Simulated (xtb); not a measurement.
## Geometry relaxation of C3H4ClO (part 2 of 2)

The same run, continued: C3H4ClO, multiplicity 2; GFN2-xTB, GBSA solvent ch2cl2 (xtb 6.7.1). 

Geometry of the input (Å):
```
C  -0.3485  0.8331  1.1266
C  0.2372  0.7006  -0.0709
Cl 0.8162  1.9922  -0.9080
C  0.2290  -0.5601  -0.7506
O  -0.2875  -1.6753  -0.2856
H  -0.2405  1.7736  1.6707
H  -0.8089  -0.0016  1.7040
H  0.5503  -0.5038  -1.8171
H  -0.1517  -2.5125  -0.8609
```

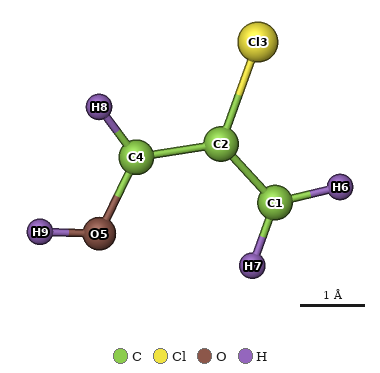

*The geometry at step 3 of the log (ball-and-stick view, seen at a tilt; atoms are numbered from 1 in the order of the input).*

Output, continued
```
........................................................................
.............................. CYCLE    5 ..............................
........................................................................

 iter      E             dE          RMSdq      gap      omega  full diag
   1    -17.1643284 -0.171643E+02  0.941E-02    3.82       0.0  T
   2    -17.1643326 -0.428941E-05  0.657E-02    3.83       1.0  T
   3    -17.1643346 -0.191033E-05  0.433E-02    3.82       1.0  T
   4    -17.1643404 -0.584432E-05  0.170E-02    3.83       2.0  T
   5    -17.1643409 -0.508716E-06  0.136E-02    3.83       2.4  T
   6    -17.1643415 -0.625857E-06  0.842E-03    3.83       4.0  T
   7    -17.1643419 -0.354595E-06  0.305E-03    3.83      10.9  T
   8    -17.1643419 -0.352212E-07  0.929E-04    3.83      35.9  T
   9    -17.1643419 -0.171841E-08  0.216E-04    3.83     154.3  T
     SCC iter.                  ...        0 min,  0.002 sec
     gradient                   ...        0 min,  0.001 sec
 * total energy  :   -17.0018326 Eh     change       -0.1787074E-03 Eh
   gradient norm :     0.0042925 Eh/α   predicted    -0.1820964E-03 (   1.90%)
   displ. norm   :     0.0314244 α      lambda       -0.4383889E-04
   maximum displ.:     0.0237964 α      in ANC's #3, #5, #2, ...

........................................................................
.............................. CYCLE    6 ..............................
........................................................................

 iter      E             dE          RMSdq      gap      omega  full diag
   1    -17.1643985 -0.171644E+02  0.354E-02    3.82       0.0  T
   2    -17.1643988 -0.304973E-06  0.218E-02    3.83       1.5  T
   3    -17.1643987  0.175306E-06  0.856E-03    3.82       3.9  T
   4    -17.1643990 -0.363586E-06  0.336E-03    3.82       9.9  T
   5    -17.1643990 -0.217955E-07  0.234E-03    3.82      14.2  T
   6    -17.1643991 -0.155848E-07  0.170E-03    3.82      19.6  T
   7    -17.1643991 -0.155514E-07  0.505E-04    3.82      66.0  T
   8    -17.1643991 -0.751630E-09  0.141E-04    3.82     235.9  T
     SCC iter.                  ...        0 min,  0.002 sec
     gradient                   ...        0 min,  0.001 sec
 * total energy  :   -17.0018595 Eh     change       -0.2687648E-04 Eh
   gradient norm :     0.0022269 Eh/α   predicted    -0.2194189E-04 ( -18.36%)
   displ. norm   :     0.0250314 α      lambda       -0.2117787E-04
   maximum displ.:     0.0146859 α      in ANC's #2, #1, #4, ...

   *** GEOMETRY OPTIMIZATION CONVERGED AFTER 6 ITERATIONS ***

------------------------------------------------------------------------
 total energy gain   :        -0.0156122 Eh       -9.7968 kcal/mol
 total RMSD          :         0.1388747 a0        0.0735 Å
 total power (kW/mol):        -6.8316161 (step)-1638.9838 (real)
------------------------------------------------------------------------

 ANCopt (total)                0 d,  0 h,  0 min,  0.025 sec
 optimizer setup                ...        0 min,  0.000 sec (  0.267%)
 model hessian                  ...        0 min,  0.000 sec (  1.038%)
 ANC generation                 ...        0 min,  0.000 sec (  0.512%)
 coordinate transformation      ...        0 min,  0.000 sec (  0.139%)
 single point calculation       ...        0 min,  0.023 sec ( 92.574%)
 optimization log               ...        0 min,  0.000 sec (  1.679%)
 hessian update                 ...        0 min,  0.000 sec (  0.135%)
 rational function              ...        0 min,  0.000 sec (  1.542%)

================
 final structure:
================
$coord angs
        0.64547859049767       -1.34269005576404       -0.01280651034686      C
        1.01746823074311       -0.03127389026701        0.00471751905001      C
        2.72088544107502        0.36275557641270        0.01371966352754      Cl
        0.17229425464656        1.06840375237696        0.02403255966669      C
       -1.17144075081222        0.89008740577525        0.02098364650141      O
        1.36756496543188       -2.13588265222714       -0.02305061526346      H
       -0.40096857416073       -1.58455440753386       -0.01612368859982      H
        0.56532573858622        2.07183717309733        0.04396754268318      H
       -1.61853059489193        1.74734701958810        0.02561310445651      H
$eht charge=0 unpaired=1
$end

 Bond Distances (Angstroems)
 ---------------------------
C1-C2=1.3633         C1-H6=1.0727         C1-H7=1.0740         C2-C1=1.3633         C2-Cl3=1.7484        C2-C4=1.3871
Cl3-C2=1.7484        C4-C2=1.3871         C4-O5=1.3555         C4-H8=1.0778         O5-C4=1.3555         O5-H9=0.9669
H6-C1=1.0727         H7-C1=1.0740         H8-C4=1.0778         H9-O5=0.9669
 C  H  Rav=1.0749 sigma=0.0022  Rmin=1.0727  Rmax=1.0778     3
 C  C  Rav=1.3752 sigma=0.0119  Rmin=1.3633  Rmax=1.3871     2
 O  H  Rav=0.9669 sigma=0.0000  Rmin=0.9669  Rmax=0.9669     1
 O  C  Rav=1.3555 sigma=0.0000  Rmin=1.3555  Rmax=1.3555     1
 Cl C  Rav=1.7484 sigma=0.0000  Rmin=1.7484  Rmax=1.7484     1

 selected bond angles (degree)
 --------------------
H6-C1-C2=121.85                H7-C1-C2=118.85                H7-C1-H6=119.30                Cl3-C2-C1=118.86
C4-C2-C1=126.62                C4-C2-Cl3=114.51               O5-C4-C2=119.98                H8-C4-C2=121.07
H8-C4-O5=118.95                H9-O5-C4=109.98

 selected dihedral angles (degree)
 ---------------------------------
Cl3-C2-C1-H6=359.88           Cl3-C2-C1-H7=179.87           C4-C2-C1-H6=180.26            C4-C2-C1-H7=  0.24
O5-C4-C2-C1=359.72            O5-C4-C2-Cl3=180.08           H8-C4-C2-C1=179.57            H8-C4-C2-Cl3=359.93
H9-O5-C4-C2=180.66            H9-O5-C4-H8=  0.80
           -------------------------------------------------
          |                Final Singlepoint                |
           -------------------------------------------------

          ...................................................
          :                      SETUP                      :
          :.................................................:
          :  # basis functions                  30          :
          :  # atomic orbitals                  29          :
          :  # shells                           15          :
          :  # electrons                        29          :
          :  max. iterations                   250          :
          :  Hamiltonian                  GFN2-xTB          :
          :  restarted?                      false          :
          :  GBSA solvation                   true          :
          :  PC potential                    false          :
          :  electronic temp.          300.0000000     K    :
          :  accuracy                    1.0000000          :
          :  -> integral cutoff          0.2500000E+02      :
          :  -> integral neglect         0.1000000E-07      :
          :  -> SCF convergence          0.1000000E-05 Eh   :
          :  -> wf. convergence          0.1000000E-03 e    :
          :  Broyden damping             0.4000000          :
          :  net charge                          0          :
          :  unpaired electrons                  1          :
          ...................................................

 iter      E             dE          RMSdq      gap      omega  full diag
   1    -17.1643991 -0.171644E+02  0.920E-05    3.82       0.0  T
   2    -17.1643991 -0.757794E-11  0.726E-05    3.82     459.4  T
   3    -17.1643991 -0.531841E-11  0.482E-05    3.82     691.7  T

   *** convergence criteria satisfied after 3 iterations ***

         #    Occupation            Energy/Eh            Energy/eV
      -------------------------------------------------------------
         1        2.0000           -1.0608810             -28.8680
       ...           ...                  ...                  ...
         9        2.0000           -0.5111935             -13.9103
        10        2.0000           -0.4736776             -12.8894
        11        2.0000           -0.4707847             -12.8107
        12        2.0000           -0.4596759             -12.5084
        13        2.0000           -0.4257026             -11.5840
        14        2.0000           -0.4085995             -11.1186
        15        1.0000           -0.3227996              -8.7838 (HOMO)
        16                         -0.1822519              -4.9593 (LUMO)
        17                         -0.1498613              -4.0779
        18                          0.0109778               0.2987
        19                          0.0170343               0.4635
        20                          0.0171556               0.4668
       ...                                ...                  ...
        29                          0.5547287              15.0949
      -------------------------------------------------------------
                  HL-Gap            0.1405477 Eh            3.8245 eV
             Fermi-level           -0.3091126 Eh           -8.4114 eV

 SCC (total)                   0 d,  0 h,  0 min,  0.003 sec
 SCC setup                      ...        0 min,  0.000 sec (  9.872%)
 Dispersion                     ...        0 min,  0.000 sec (  0.884%)
 classical contributions        ...        0 min,  0.000 sec (  0.239%)
 integral evaluation            ...        0 min,  0.001 sec ( 18.543%)
 iterations                     ...        0 min,  0.001 sec ( 30.906%)
 molecular gradient             ...        0 min,  0.001 sec ( 35.338%)
 printout                       ...        0 min,  0.000 sec (  3.782%)

         :::::::::::::::::::::::::::::::::::::::::::::::::::::
         ::                     SUMMARY                     ::
         :::::::::::::::::::::::::::::::::::::::::::::::::::::
         :: total energy             -17.001859458721 Eh    ::
         :: w/o Gsasa/hb/shift       -16.996272257162 Eh    ::
         :: gradient norm              0.002818557800 Eh/a0 ::
         :: HOMO-LUMO gap              3.824497530215 eV    ::
         ::.................................................::
         :: SCC energy               -17.164395879018 Eh    ::
         :: -> isotropic ES            0.024427464628 Eh    ::
         :: -> anisotropic ES          0.000991353968 Eh    ::
         :: -> anisotropic XC          0.004959063670 Eh    ::
         :: -> dispersion             -0.005105540646 Eh    ::
         :: -> Gsolv                  -0.009401866107 Eh    ::
         ::    -> Gelec               -0.003814664548 Eh    ::
         ::    -> Gsasa               -0.010028030732 Eh    ::
         ::    -> Ghb                  0.000000000000 Eh    ::
         ::    -> Gshift               0.004440829173 Eh    ::
         :: repulsion energy           0.162536420298 Eh    ::
         :: add. restraining           0.000000000000 Eh    ::
         :: total charge               0.000000000000 e     ::
         :::::::::::::::::::::::::::::::::::::::::::::::::::::

           -------------------------------------------------
          |                Property Printout                |
           -------------------------------------------------

    * Orbital Energies and Occupations

         #    Occupation            Energy/Eh            Energy/eV
      -------------------------------------------------------------
         1        2.0000           -1.0608810             -28.8680
       ...           ...                  ...                  ...
         3        2.0000           -0.6623205             -18.0227
         4        2.0000           -0.6205727             -16.8866
         5        2.0000           -0.5996930             -16.3185
         6        2.0000           -0.5757072             -15.6658
         7        2.0000           -0.5376036             -14.6289
         8        2.0000           -0.5268289             -14.3357
         9        2.0000           -0.5111935             -13.9103
        10        2.0000           -0.4736776             -12.8894
        11        2.0000           -0.4707847             -12.8107
        12        2.0000           -0.4596759             -12.5084
        13        2.0000           -0.4257026             -11.5840
        14        2.0000           -0.4085995             -11.1186
        15        1.0000           -0.3227996              -8.7838 (HOMO)
        16                         -0.1822519              -4.9593 (LUMO)
        17                         -0.1498613              -4.0779
        18                          0.0109778               0.2987
        19                          0.0170343               0.4635
        20                          0.0171556               0.4668
        21                          0.0287957               0.7836
        22                          0.0673652               1.8331
        23                          0.1054173               2.8686
        24                          0.1370429               3.7291
        25                          0.1646947               4.4816
        26                          0.2725473               7.4164
       ...                                ...                  ...
        29                          0.5547287              15.0949
      -------------------------------------------------------------
                  HL-Gap            0.1405477 Eh            3.8245 eV
             Fermi-level           -0.3091126 Eh           -8.4114 eV

     #   Z          covCN         q      C6AA      α(0)
     1   6          2.882    -0.111    30.797     9.098
     2   6          2.851     0.087    26.061     8.367
     3  17          0.993    -0.223   106.204    15.766
     4   6          2.829     0.073    26.361     8.413
     5   8          1.659    -0.355    19.998     6.037
     6   1          0.926     0.062     2.180     2.309
     7   1          0.926     0.075     2.036     2.232
     8   1          0.926     0.054     2.268     2.355
     9   1          0.805     0.338     0.616     1.233

 Mol. C6AA /au·bohr⁶  :       1274.267178
 Mol. C8AA /au·bohr⁸  :      35848.050906
 Mol. α(0) /au        :         55.809776

Wiberg/Mayer (AO) data.
largest (>0.10) Wiberg bond orders for each atom

 ---------------------------------------------------------------------------
     #   Z sym  total        # sym  WBO       # sym  WBO       # sym  WBO
 ---------------------------------------------------------------------------
     1   6      3.796 --     2      1.541     6      0.978     7      0.967
                             4      0.195
     2   6      3.902 --     1      1.541     4      1.366     3      0.931
     3  17      1.046 --     2      0.931
     4   6      3.744 --     2      1.366     5      1.178     8      0.967
                             1      0.195
     5   8      2.185 --     4      1.178     9      0.871
     6   1      0.996 --     1      0.978
     7   1      0.994 --     1      0.967
     8   1      0.997 --     4      0.967
     9   1      0.885 --     5      0.871
 ---------------------------------------------------------------------------

Topologies differ in total number of bonds
Writing topology from bond orders to xtbtopo.mol

molecular dipole:
                 x           y           z       tot (Debye)
 q only:       -1.178       0.531       0.003
   full:       -1.049       0.784       0.007       3.328
molecular quadrupole (traceless):
                xx          xy          yy          xz          yz          zz
 q only:       -6.118      -4.121       6.559      -0.065       0.092      -0.442
  q+dip:       -6.552      -5.226       8.887      -0.066       0.158      -2.335
   full:       -5.869      -4.946       7.575      -0.060       0.126      -1.705

           -------------------------------------------------
          |                Geometry Summary                 |
           -------------------------------------------------

      molecular mass/u    :       91.5163132
   center of mass at/Å    :        1.0891647       0.2571252       0.0114108
  moments of inertia/u·Å² :        0.5839673E+02   0.2014783E+03   0.2598747E+03
rotational constants/cm⁻¹ :        0.2886743E+00   0.8366973E-01   0.6486832E-01

 * 8 selected distances

     #   Z          #   Z                                           value/Å
     1   6          2   6                                         1.3632667
     2   6          3  17                                         1.7484196 (max)
     2   6          4   6                                         1.3870773
     4   6          5   8                                         1.3555184
     1   6          6   1                                         1.0726921
     1   6          7   1                                         1.0740397
     4   6          8   1                                         1.0778451
     5   8          9   1                                         0.9668531 (min)

 * 5 distinct bonds (by element types)

   Z      Z             #   av. dist./Å        max./Å        min./Å
   1 H    6 C           3     1.0748590     1.0778451     1.0726921
   6 C    6 C           2     1.3751720     1.3870773     1.3632667
   1 H    8 O           1     0.9668531     0.9668531     0.9668531
   6 C    8 O           1     1.3555184     1.3555184     1.3555184
   6 C   17 Cl          1     1.7484196     1.7484196     1.7484196

optimized geometry written to: xtbopt.coord

           -------------------------------------------------
          | TOTAL ENERGY              -17.001859458721 Eh   |
          | GRADIENT NORM               0.002292122034 Eh/α |
          | HOMO-LUMO GAP               3.824497530215 eV   |
           -------------------------------------------------

------------------------------------------------------------------------
------------------------------------------------------------------------
 total:
 *  cpu-time:     0 d,  0 h,  0 min,  0.042 sec
 * ratio c/w:     1.000 speedup
 SCF:
 *  cpu-time:     0 d,  0 h,  0 min,  0.005 sec
 * ratio c/w:     1.000 speedup
 ANC optimizer:
 *  cpu-time:     0 d,  0 h,  0 min,  0.029 sec
 * ratio c/w:     1.000 speedup
```

Standard error
```
normal termination of xtb
```

Trajectory as extended XYZ (Å, eV, eV/Å), 6 frames, from step=0 to step=5
```
9
Properties=species:S:1:pos:R:3 step=0 energy=-462.21934
C     0.6488   -1.3408    0.0214
C     1.0722   -0.0723   -0.0583
Cl    2.6670    0.3225    0.0112
C     0.1358    1.0113   -0.0355
O    -1.1714    0.8901    0.0210
H     1.3701   -2.1513   -0.1015
H    -0.4209   -1.6531    0.0396
H     0.6035    2.0135    0.1080
H    -1.7106    1.7594   -0.0417
9
Properties=species:S:1:pos:R:3 step=1 energy=-462.52970
C     0.6396   -1.3578   -0.0169
C     1.0471   -0.0583   -0.0108
Cl    2.6780    0.3377   -0.0176
C     0.1522    1.0352    0.0130
O    -1.1714    0.8901    0.0210
H     1.3618   -2.1620   -0.0803
H    -0.4038   -1.6410    0.0169
H     0.5893    2.0387    0.0789
H    -1.6707    1.7388   -0.0522
9
Properties=species:S:1:pos:R:3 step=2 energy=-462.62500
C     0.6361   -1.3538   -0.0132
C     1.0205   -0.0393    0.0265
Cl    2.6936    0.3548   -0.0277
C     0.1679    1.0576    0.0444
O    -1.1714    0.8901    0.0210
H     1.3590   -2.1452   -0.0580
H    -0.3976   -1.6059    0.0104
H     0.5744    2.0545    0.0798
H    -1.6282    1.7282   -0.0390
9
Properties=species:S:1:pos:R:3 step=3 energy=-462.63857
C     0.6398   -1.3457   -0.0170
C     1.0183   -0.0326    0.0105
Cl    2.7038    0.3615   -0.0116
C     0.1707    1.0645    0.0393
O    -1.1714    0.8901    0.0210
H     1.3656   -2.1376   -0.0350
H    -0.4019   -1.5897   -0.0025
H     0.5677    2.0661    0.0673
H    -1.6197    1.7406   -0.0112
9
Properties=species:S:1:pos:R:3 step=4 energy=-462.64343
C     0.6458   -1.3413   -0.0081
C     1.0182   -0.0295    0.0097
Cl    2.7188    0.3646    0.0100
C     0.1728    1.0693    0.0298
O    -1.1714    0.8901    0.0210
H     1.3668   -2.1324   -0.0304
H    -0.4016   -1.5809   -0.0133
H     0.5631    2.0753    0.0454
H    -1.6158    1.7498    0.0189
9
Properties=species:S:1:pos:R:3 step=5 energy=-462.64416
C     0.6455   -1.3427   -0.0128
C     1.0175   -0.0313    0.0047
Cl    2.7209    0.3628    0.0137
C     0.1723    1.0684    0.0240
O    -1.1714    0.8901    0.0210
H     1.3676   -2.1359   -0.0231
H    -0.4010   -1.5845   -0.0161
H     0.5653    2.0718    0.0440
H    -1.6185    1.7473    0.0256
```

Summary

| quantity | value |
| --- | --- |
| outcome | converged |
| electrons treated | 29 |
| total energy | −17.001859 hartree |
| dispersion energy | −0.005106 hartree |
| solvation energy | −0.009402 hartree |
| basis functions | 30 |
| dipole moment | 3.33 D |
| hardware | 1 thread of Arm Neoverse V1, 24 GiB of memory available, shared host |
| peak memory | 0.074 GiB |

Notes

Settings noted for this run: method = gfn2-xtb; task = optimise; x = {"hlow": 0.001, "surface_grid": "tight"}; geo = {"rattle": 0.05}; partner = base; sm = GBSA; solvent = ch2cl2; opt_level = sloppy; fix = [4].
